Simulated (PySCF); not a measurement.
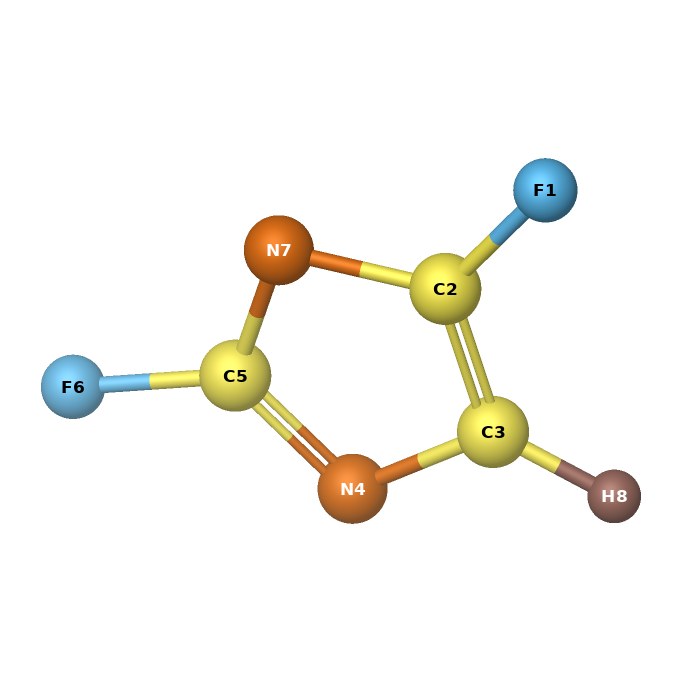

Charge −1, singlet. The geometry was computed by an optimisation with GFN2-xTB. No frequency run is at hand to confirm it as a minimum. Level of theory: B3LYP/pcJ-1 indirect spin-spin coupling, non-relativistic, gas phase (PySCF 2.14.0). Isotopes: 13C, 19F, 1H, 15N.

Give the spin–spin coupling constants of these pairs, with the number of bonds between them: C2/N7, N4/C5, F1/N7, N4/F6.

```tsv
pair	bonds apart	J (Hz)
C2, N7	1	−8.5
N4, C5	1	−8.1
F1, N7	2	−38.3
N4, F6	2	−39.2
```

Density functionals are unreliable for couplings to fluorine, so those rows may be far off.

The B3LYP/pcJ-1 indirect spin-spin coupling run behind this (8 atoms in its input) took 26 s on one thread (processor not recorded).
